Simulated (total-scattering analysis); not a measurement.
# Carbon tetrachloride: G(r) peak by peak

Carbon tetrachloride at 295 K, in a periodic box of 80 atoms; ab initio molecular dynamics, DFT, revPBE-D3(BJ), Gaussian and plane waves, DZVP-MOLOPT-SR basis, GTH potentials, 300 Ry, CSVR thermostat, no spin, fixed volume, run in CP2K. The density is 1.59 g/cm³. All curves are averages over 1.1 ps. Such a short run of a small cell gives bond lengths well, but not slow rearrangements or the number of rare bonds. It starts from the last frame of a classical run.

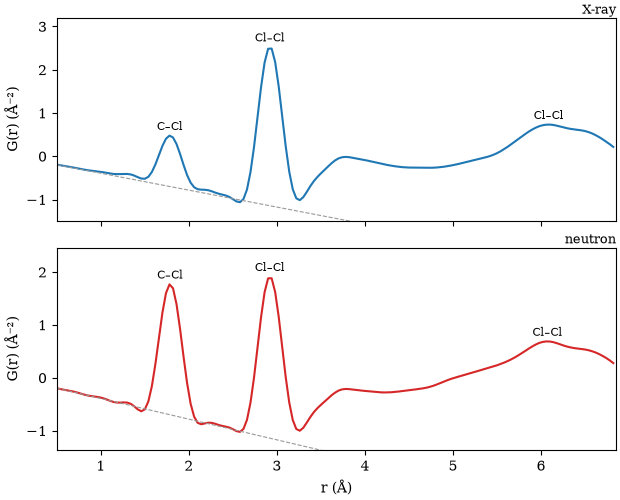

In the X-ray curve the peak at 1.79 Å comes mainly from C–Cl pairs, that at 2.92 Å from Cl–Cl pairs and that at 6.09 Å from Cl–Cl pairs. In the neutron curve the peak at 1.79 Å comes mainly from C–Cl pairs, that at 2.92 Å from Cl–Cl pairs and that at 6.07 Å from Cl–Cl pairs. X-rays bring out Cl–Cl (84 % of their weight at Q = 0, 73 % for neutrons), neutrons C–Cl (25 % against 15 %). The dashed line is −4πρ₀r, with 0.0311 atoms per Å³; G(r) runs along it at small r, where there are no pairs. The curves include the broadening of a measurement up to Q = 20 Å⁻¹ with a Lorch window.

Values given without a source come from calculations.

Cost of the run (CP2K, dynamics, revPBE-D3(BJ), CCl4, 80 atoms, basis DZVP): 72 min of wall time on 8 MPI ranks of Arm Neoverse V1, shared host.
